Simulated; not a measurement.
# Where in k electrons pass: Σ5(210) grain boundary in fcc Ag with Ru (substitutional)

Electrons pass Σ5(210) grain boundary in fcc Ag with Ru (substitutional) along the stacking direction (PBE). Each point is one wave vector in the plane, which is kept on the way through; one spin is counted, at the Fermi level. The mesh has 18 × 18 points. The cell repeats in the plane, so there is one such atom to every 19 Å².

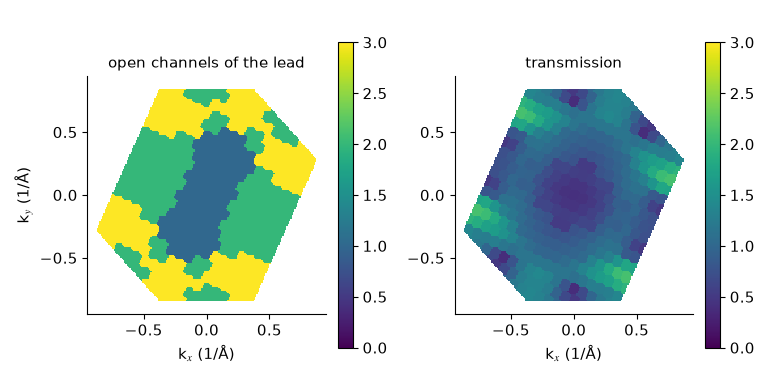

Averaged over the zone the lead offers 2.15 channels a cell and 1.1 pass, 49 %.

Values given without a source come from calculations.

The run (SCF and transmission, PBE, Ag46Ru, 47 atoms, k-mesh 7×7×1, cutoff 420 eV) took 19 min on 4 threads of Arm Neoverse V1, shared host.
